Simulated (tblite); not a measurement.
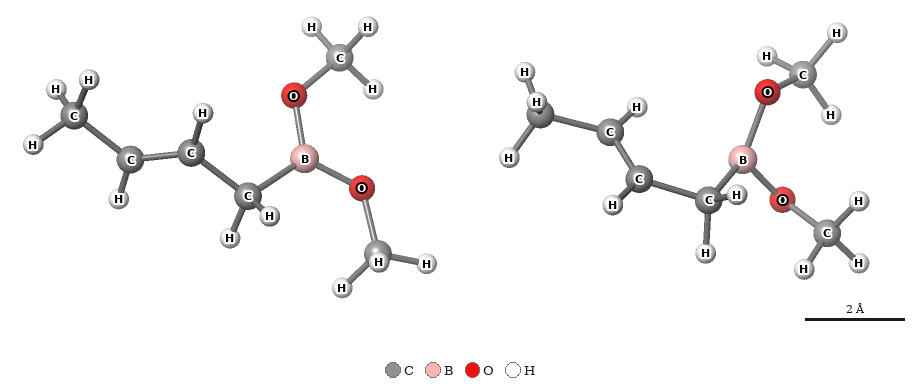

Two geometries of C6H13BO2, drawn at one scale. One is the start of a relaxation, the other its converged end. Style: ball-and-stick. Shown at a tilt.

Level of theory: tblite, GFN2-xTB geometry optimisation, gas phase. 

Question: Which of the two is the end point?

Answer: The left one is the relaxed one. Over 231 geometry steps the energy falls by 1.736 eV. The atom that moves furthest after the best rigid fit is an H atom (2.22 Å). By element the largest moves are H 2.22 Å, O 1.05 Å, C 0.70 Å, B 0.46 Å. Among the contacts that change: B–O 1.471 → 1.346 Å, B–O 1.463 → 1.366 Å, C–H 1.126 → 1.091 Å, C–O 1.377 → 1.411 Å. Among the angles between lasting bonds that change: B–O–C 105.8° → 123.7°, B–O–C 107.9° → 123.5°, C–B–O 114.1° → 123.1°. Groups turn about C–C by about 110°, C–C by about 60°, C–O by about 60°. Cost: 3 s on 1 thread of Arm Neoverse N1 (shared host).
